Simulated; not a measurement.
# States layer by layer in K/Au(111)

The density of states of K/Au(111), projected onto the atoms of each layer (PBE, 6 × 6 k-points in the plane). Symbols along the top name the layers, the dashed line is the Fermi level. The brightest or darkest 1 % of values share one colour.

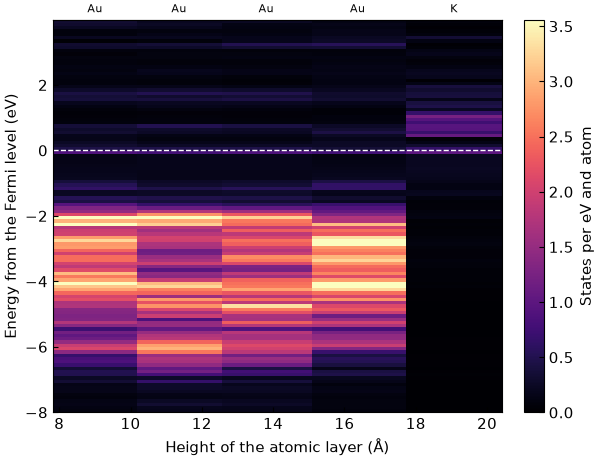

Within 1 eV of the Fermi level the K layer at 19.1 Å (one atom a cell, where full layers have four) has the most states, 0.47 per eV and atom, and the Au layers at 11.4 and 13.8 Å the fewest, 0.23. There is one K atom to 28.8 Å² of surface. K sits on the upper face alone, in fcc hollows; whether it would rather sit elsewhere isn't told here. The lower face is bare. Spin–orbit coupling is left out.

Unless a measurement is named, the values are calculated.

The run (relaxation of atoms and DOS, PBE, KAu16, 17 atoms, k-mesh 6×6×1, cutoff 420 eV) took 2.1 min on 4 threads of Arm Neoverse V2, shared host.
